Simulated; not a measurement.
## Geometry relaxation of Ga₄N₅ (part 1 of 3)

Ga₄N₅ (slab, 9 atoms in the cell), computed with DFT, PBE, dispersion d3bj, plane waves, PAW, PAW set soft_1, spin-polarised.

The input holds or restrains some coordinates. Forces given for the steps count only the free coordinates. Figures and captions count atoms from 1; the log counts them from 0 in places.

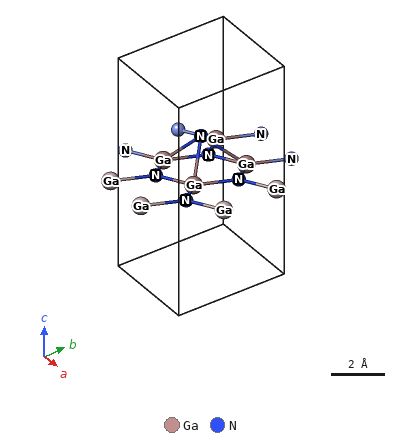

Fig. 1: The starting structure (ball-and-stick view of the cell of the calculation, with the vacuum cut short, seen slightly off an axis; neighbours outside the cell are drawn fainter). An atom can appear more than once, as a periodic image.

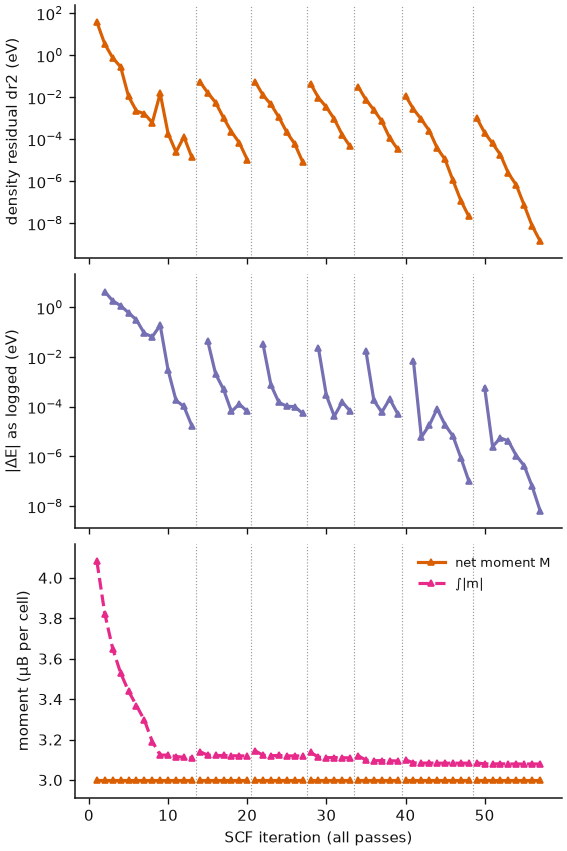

Fig. 2: Convergence of the self-consistent field: density residual dr2, size of the energy change and magnetic moment against the SCF iteration. The dotted lines part the SCF passes of the relaxation: geometry steps, rejected trials and re-solves on a re-selected basis. The 7 passes take 6 to 13 iterations each, 57 in all. The net moment stays at 3.0 μB per cell.

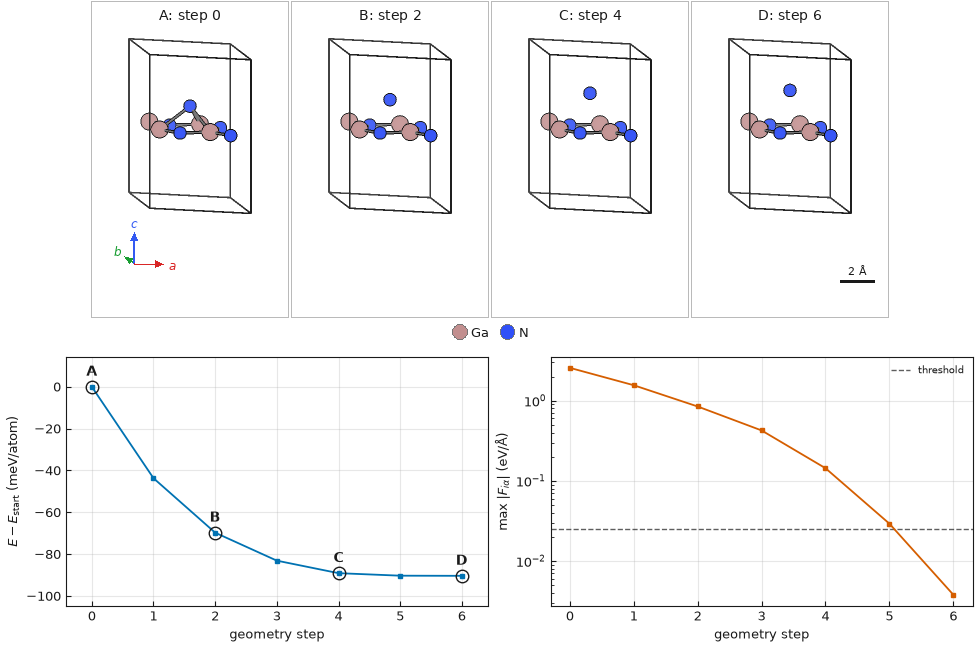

Fig. 3: Frames of the restrained relaxation (ball-and-stick view of the cell of the calculation, with the vacuum cut short, seen slightly off an axis) above the curves, on which the letters mark them (the first geometry is step 0 here and step 1 in the log).

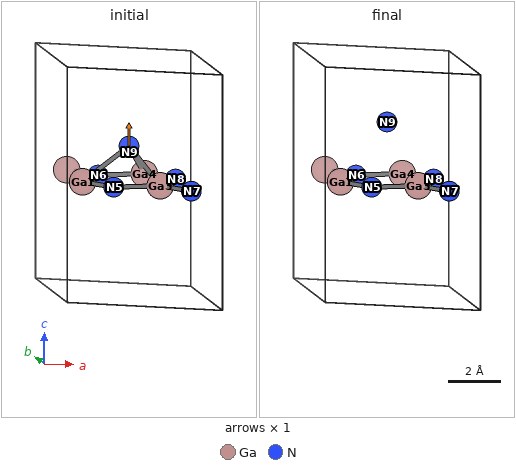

Fig. 4: Before (left) and after (right) the restrained relaxation, at one scale (ball-and-stick view of the cell of the calculation, with the vacuum cut short, seen slightly off an axis). The orange arrows give the displacements, at true length. The energy falls by 90.4 meV per atom in 6 geometry steps. The largest force component goes from 2.6 to 0.0038 eV/Å. The atom that moves furthest is N9 (0.95 Å). Ga stays in place. The cell stays as it was. Among the contacts that change: Ga1–N9 2.297 → 2.961 Å. (Atoms are counted from 1 in the order of the input.)

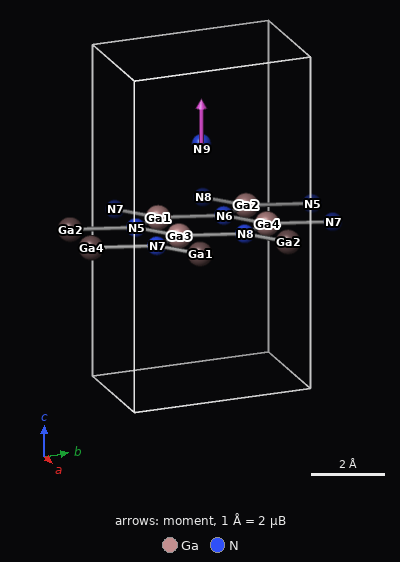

Fig. 5: Magnetic moments of the sites as pink arrows (ball-and-stick view of the cell of the calculation, with the vacuum cut short, seen slightly off an axis; neighbours outside the cell are drawn fainter; atoms are numbered from 1 in the order of the input); small moments hardly show. The run is collinear, so the axis drawn is arbitrary. Site moments: N9 (2.55 μB); N5, N6, N8 (0.07 μB). They are counted near the atoms and needn't add up to the moment of the cell.

The input and output of the run follow.

**The input**
```yaml
crystal:
  lattice:
    - [6.4131457476, 0.0, 0.0]
    - [-3.2065728738, 5.5539471356, 0.0]
    - [0.0, 0.0, 15.5]
  atoms:
    - { symbol: Ga, position: [0.1666666667, 0.3333333333, 0.2580645161], spin: 3.0 }
    - { symbol: Ga, position: [0.1666666667, 0.8333333333, 0.2580645161], spin: 3.0 }
    - { symbol: Ga, position: [0.6666666667, 0.3333333333, 0.2580645161], spin: 3.0 }
    - { symbol: Ga, position: [0.6666666667, 0.8333333333, 0.2580645161], spin: 1.0 }
    - { symbol: "N", position: [0.3333333333, 0.1666666667, 0.2580645161], spin: 1.0 }
    - { symbol: "N", position: [0.3333333333, 0.6666666667, 0.2580645161], spin: 3.0 }
    - { symbol: "N", position: [0.8333333333, 0.1666666667, 0.2580645161], spin: 2.0 }
    - { symbol: "N", position: [0.8333333333, 0.6666666667, 0.2580645161], spin: 1.0 }
    - { symbol: "N", position: [0.5, 0.5, 0.3458064516], spin: 3.0 }
kpoints:
  mp_grid: { grid: [6, 6, 1] }
hamiltonian:
  xc: pbe
  pseudopotentials: { kind: paw, paw: { folder: soft_1 } }
  dispersion: d3bj
scf:
  occupations: { method: gaussian, width: 0.05 }
output:
  forces: true
  eigenvalues: true
magnetization:
  spin_polarized: true
relax:
  adjacent_minimum: "off"
  f_tol: 0.025
  max_steps: 16
  constraints: [{ sites: [0, 1, 2, 3, 4, 5, 6, 7] }, { sites: [8], fix: xy }]
efield:
  axis: 3
  dipole_correction: true
  ramp_width: 0.04
```

Run as:
```bash
dft run input.yaml --threads 2 --pin off --max-ram 6144MiB --backend cpu --events-out ev --progress --plain --runs-dir out
```

**What the program printed**
```
Engine: dft, x86_64-unknown-linux-gnu
Pseudopotentials: kind: paw
Pseudopotential: Ga, paw, valence charge 13, recommended cutoff 420 eV (normal), [file]
Pseudopotential: N, paw, valence charge 5, recommended cutoff 420 eV (normal), [file]
Functional definition: PBE
  parameter kappa = 0.804
  parameter beta = 0.06672455060314922
  exchange = pbe_x(kappa = kappa, mu = beta*pi^2/3)
  correlation = pbe_c(beta = beta)
Crystal: 9 atoms, lattice volume = 552.083 Å³
Basis set: ecut = 420 eV, 10863 PW (Γ), exchange–correlation on 90×90×216 points (8 copies of the dense FFT grid, shifted against one another)
Bands: 59, of which v1, the nominal top of the filled ones, is band 39 counted from 1 (38 counted from 0)
Symmetry: 1 space group operations
k-points: 20 of 36 (time reversal used)
Non-local potential: Ga, projectors of the file, l = 0: 2, l = 1: 2, l = 2: 3, l = 3: 1
Non-local potential: N, projectors of the file, l = 0: 2, l = 1: 2, l = 2: 1
PAW form: soft (Blöchl's): semilocal exchange-correlation on the pseudo side does not see the compensation charge
PAW one-centre angular grid: Ga, 590 points (default); XC on 64 Gauss nodes
PAW one-centre angular grid: N, 110 points (default); XC on 64 Gauss nodes
Initial density: superposition of atomic densities (neutral atoms: chi_scale 0, normalization atom)
Starting moments: Σ|m| = 20 μB on 9 of 9 sites
Initial wavefunctions: pseudopotential atomic-orbital guess
Functional: x = pbe(κ = 0.804, μ = 0.2195149727645171), c = pbe(β = 0.06672455060314922)
SCF iter   1: F=—  HF=-17047.681270 eV  |F-HF|=—  |Δ(HF+E_count)|=         —  Δρ=1.27e-1 (↑1.03e-1 ↓1.27e-1)  dr2=3.76e1  dr2_m=6.10e1  M=3.000 μB ∫|m|=4.082 μB  β_m=0.30  ethr=3.10e-3  p=0.000 e·Å  D=5.07e-6 V/Å  ΔV_dip=-0.00 eV  dr2_dipole=3.80e-3  V_vac-E_F(+/−)=7.57/7.57 eV  ⟨swp⟩=11.0  Hψ=11303  notcnv=0  defer=1
efield: sawtooth ramp at fractional position 0.7819 (placed from the atoms, in the widest stretch of the axis that holds none; the zero of the levels goes with the place), width 0.0400; the density the first Hamiltonian is built on has a dipole p = 0.000 e·Å; the dipole correction subtracts the counter field D = 5.07e-6 V/Å, which shifts the + side's vacuum level by -0.00 eV against the − side's; the planar-averaged density in the ramp window peaks in size at 6.2e-6 e/Å³
preconditioner: auto → Resta (q_TF=auto, 1.965 Å⁻¹)  ε∞=1.7  [insulator: Δε(μ)=2.244 eV  Ē_g=16.934 eV  σ=0.050 eV  W_gap=1.00  n_scr=56 (ndim 8)  ℏωp=13.9 eV  f_vac=0.696  D(μ)=0.00/eV (n_scr^D=0)  ε∞_Penn≈1.7  vacuum switching on, ρ_ref=2.1e-2 e/Å³]
spin=Collinear: Resta preconditioning applied to the charge; magnetization (m = ρ↑ − ρ↓) channel mixes plain (no charge-response kernel on spin).
SCF iter   2: F=—  HF=-17043.432559 eV  |F-HF|=—  |Δ(HF+E_count)|=    4.25e0  Δρ=8.35e-2 (↑7.33e-2 ↓8.35e-2)  dr2=3.37e0  dr2_m=3.05e1  M=3.000 μB ∫|m|=3.823 μB  β_m=0.30  ethr=3.10e-3  p=-0.038 e·Å  D=-1.24e-2 V/Å  ΔV_dip=0.19 eV  dr2_dipole=3.80e-2  V_vac-E_F(+/−)=6.05/5.86 eV  ⟨swp⟩=3.0  Hψ=5370  notcnv=0  defer=344  κ⁻¹=1.0e0(r=1)
SCF iter   3: F=—  HF=-17045.269387 eV  |F-HF|=—  |Δ(HF+E_count)|=    1.84e0  Δρ=5.79e-2 (↑5.32e-2 ↓5.79e-2)  dr2=7.44e-1  dr2_m=1.54e1  M=3.000 μB ∫|m|=3.650 μB  β_m=0.30  ethr=3.10e-3  p=-0.157 e·Å  D=-5.14e-2 V/Å  ΔV_dip=0.80 eV  dr2_dipole=2.60e-3  V_vac-E_F(+/−)=5.44/4.64 eV  ⟨swp⟩=2.6  Hψ=3610  notcnv=0  defer=348  κ⁻¹=6.0e-2(r=2)
SCF iter   4: F=—  HF=-17046.428918 eV  |F-HF|=—  |Δ(HF+E_count)|=    1.16e0  Δρ=4.05e-2 (↑3.82e-2 ↓4.05e-2)  dr2=2.77e-1  dr2_m=7.71e0  M=3.000 μB ∫|m|=3.530 μB  β_m=0.30  ethr=9.67e-4  p=-0.138 e·Å  D=-4.52e-2 V/Å  ΔV_dip=0.70 eV  dr2_dipole=1.03e-5  V_vac-E_F(+/−)=5.14/4.44 eV  ⟨swp⟩=2.8  Hψ=2984  notcnv=0  defer=355  κ⁻¹=4.4e-3(r=3)
SCF iter   5: F=—  HF=-17047.036331 eV  |F-HF|=—  |Δ(HF+E_count)|=   6.07e-1  Δρ=2.78e-2 (↑2.75e-2 ↓2.78e-2)  dr2=1.09e-2  dr2_m=3.87e0  M=3.000 μB ∫|m|=3.440 μB  β_m=0.30  ethr=3.60e-4  p=-0.140 e·Å  D=-4.58e-2 V/Å  ΔV_dip=0.71 eV  dr2_dipole=1.94e-4  V_vac-E_F(+/−)=4.80/4.09 eV  ⟨swp⟩=4.2  Hψ=4380  notcnv=0  defer=321  κ⁻¹=4.0e-4(r=4)
SCF iter   6: F=—  HF=-17047.347479 eV  |F-HF|=—  |Δ(HF+E_count)|=   3.11e-1  Δρ=1.98e-2 (↑1.95e-2 ↓1.98e-2)  dr2=2.20e-3  dr2_m=1.96e0  M=3.000 μB ∫|m|=3.369 μB  β_m=0.62  ethr=1.41e-5  p=-0.149 e·Å  D=-4.88e-2 V/Å  ΔV_dip=0.76 eV  dr2_dipole=2.89e-5  V_vac-E_F(+/−)=4.77/4.01 eV  ⟨swp⟩=2.6  Hψ=4267  notcnv=0  defer=301
Mixer restart at iter 6: flushing history
spin-set hold released at iteration 6 (site moments contracting): the magnetisation degrees of freedom join the quasi-Newton model from the next iteration; the mixer history was flushed
SCF iter   7: F=—  HF=-17047.437209 eV  |F-HF|=—  |Δ(HF+E_count)|=   8.97e-2  Δρ=7.93e-3 (↑7.71e-3 ↓7.93e-3)  dr2=1.64e-3  dr2_m=3.09e-1  M=3.000 μB ∫|m|=3.297 μB  β_m=0.45  ethr=2.86e-6  p=-0.151 e·Å  D=-4.96e-2 V/Å  ΔV_dip=0.77 eV  dr2_dipole=1.40e-5  V_vac-E_F(+/−)=4.79/4.02 eV  ⟨swp⟩=3.0  Hψ=4829  notcnv=0  defer=296
density mixer auto → msr1: gapped (density of states about μ 0.19 of a free-electron gas's, 56 screened modes)
SCF iter   8: F=—  HF=-17047.502487 eV  |F-HF|=—  |Δ(HF+E_count)|=   6.53e-2  Δρ=2.26e-3 (↑2.26e-3 ↓2.15e-3)  dr2=6.12e-4  dr2_m=2.45e-2  M=3.000 μB ∫|m|=3.191 μB  β_m=0.72  ethr=2.13e-6  p=-0.156 e·Å  D=-5.11e-2 V/Å  ΔV_dip=0.79 eV  dr2_dipole=9.18e-7  V_vac-E_F(+/−)=4.80/4.01 eV  ⟨swp⟩=3.0  Hψ=4901  notcnv=0  defer=292
SCF iter   9: F=—  HF=-17047.693326 eV  |F-HF|=—  |Δ(HF+E_count)|=   1.91e-1  Δρ=9.24e-4 (↑5.37e-4 ↓9.24e-4)  dr2=1.51e-2  dr2_m=3.46e-4  M=3.000 μB ∫|m|=3.124 μB  β_m=0.52  ethr=7.95e-7  p=-0.152 e·Å  D=-5.00e-2 V/Å  ΔV_dip=0.77 eV  dr2_dipole=3.54e-5  V_vac-E_F(+/−)=4.81/4.03 eV  ⟨swp⟩=3.1  Hψ=4932  notcnv=0  defer=288
SCF iter  10: F=—  HF=-17047.690374 eV  |F-HF|=—  |Δ(HF+E_count)|=   2.95e-3  Δρ=2.40e-4 (↑2.40e-4 ↓1.92e-4)  dr2=1.83e-4  dr2_m=2.07e-4  M=3.000 μB ∫|m|=3.124 μB  β_m=0.62  ethr=7.95e-7  p=-0.156 e·Å  D=-5.10e-2 V/Å  ΔV_dip=0.79 eV  dr2_dipole=4.89e-8  V_vac-E_F(+/−)=4.80/4.01 eV  ⟨swp⟩=3.0  Hψ=4199  notcnv=0  defer=288
SCF iter  11: F=—  HF=-17047.690553 eV  |F-HF|=—  |Δ(HF+E_count)|=   1.79e-4  Δρ=1.37e-4 (↑1.37e-4 ↓1.07e-4)  dr2=2.45e-5  dr2_m=7.11e-5  M=3.000 μB ∫|m|=3.117 μB  β_m=0.81  ethr=2.38e-7  p=-0.156 e·Å  D=-5.10e-2 V/Å  ΔV_dip=0.79 eV  dr2_dipole=9.53e-8  V_vac-E_F(+/−)=4.80/4.00 eV  ⟨swp⟩=2.2  Hψ=3526  notcnv=0  defer=284
SCF iter  12: F=—  HF=-17047.690655 eV  |F-HF|=—  |Δ(HF+E_count)|=   1.02e-4  Δρ=1.10e-4 (↑5.38e-5 ↓1.10e-4)  dr2=1.30e-4  dr2_m=1.18e-5  M=3.000 μB ∫|m|=3.113 μB  β_m=0.68  ethr=2.03e-8  p=-0.155 e·Å  D=-5.08e-2 V/Å  ΔV_dip=0.79 eV  dr2_dipole=4.50e-9  V_vac-E_F(+/−)=4.80/4.01 eV  ⟨swp⟩=17.0  Hψ=14636  notcnv=0
SCF iter  13: F=-17047.690625 eV  HF=-17047.690638 eV  |F-HF|=1.33e-5  |Δ(HF+E_count)|=   1.70e-5  Δρ=1.99e-5 (↑1.95e-5 ↓1.99e-5)  dr2=1.37e-5  dr2_m=3.45e-7  M=3.000 μB ∫|m|=3.110 μB  ethr=2.03e-8  p=-0.155 e·Å  D=-5.07e-2 V/Å  ΔV_dip=0.79 eV  dr2_dipole=9.06e-7  V_vac-E_F(+/−)=4.80/4.01 eV  ⟨swp⟩=6.3  Hψ=10167  notcnv=0
SCF 1 converged in 13 iterations: F = -17047.690625 eV  dr2 = 1.37e-5
  greatest PAW one-centre occupation: 0.996 electrons in one spin orbital (limit 2), on the Ga atom at site 2 (counted from 0), in its partial waves of l = 2
```

A run of the calculation behind this (9 atoms in its input) took 6.2 min (wall time) on 2 threads of Intel Xeon Platinum 8488C (Sapphire Rapids), with a peak memory of 1.4 GiB. The host was shared, so the time is rough. The program was a development build.
